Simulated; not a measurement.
# The potential across 2H-WSe₂ under blue phosphorene

2H-WSe₂ under blue phosphorene between vacuum on both sides (LDA, 18 × 18 k-points in the plane). The curve is the electrostatic potential energy of an electron, averaged over planes parallel to the surface; zero is the valence edge.

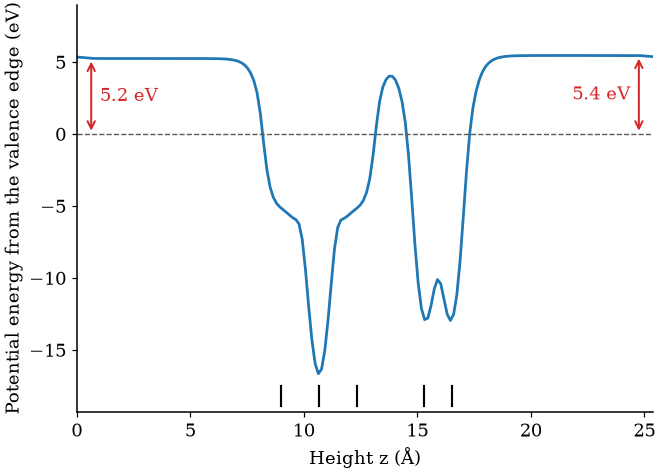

Away from the layers the potential is flat, and its height above the valence edge is the ionisation energy: 5.4 eV on the upper face and 5.2 eV on the lower one. The difference of 0.2 eV is the step that the slab's dipole makes between its two sides. The ticks at the foot mark the five atomic layers, 7.5 Å from the first to the last. Near the atoms the curve depends on how their cores are smoothed; only its flat parts count here. LDA puts the valence edge too high as a rule, so measured ionisation energies tend to be larger. Both sheets share one cell in the plane, so at least one of them is strained.

Values given without a source come from calculations.

The run (SCF, bands and DOS, LDA, P2WSe2, 5 atoms, k-mesh 18×18×1, cutoff 420 eV) took 28 s on 4 threads of Arm Neoverse V1, shared host.
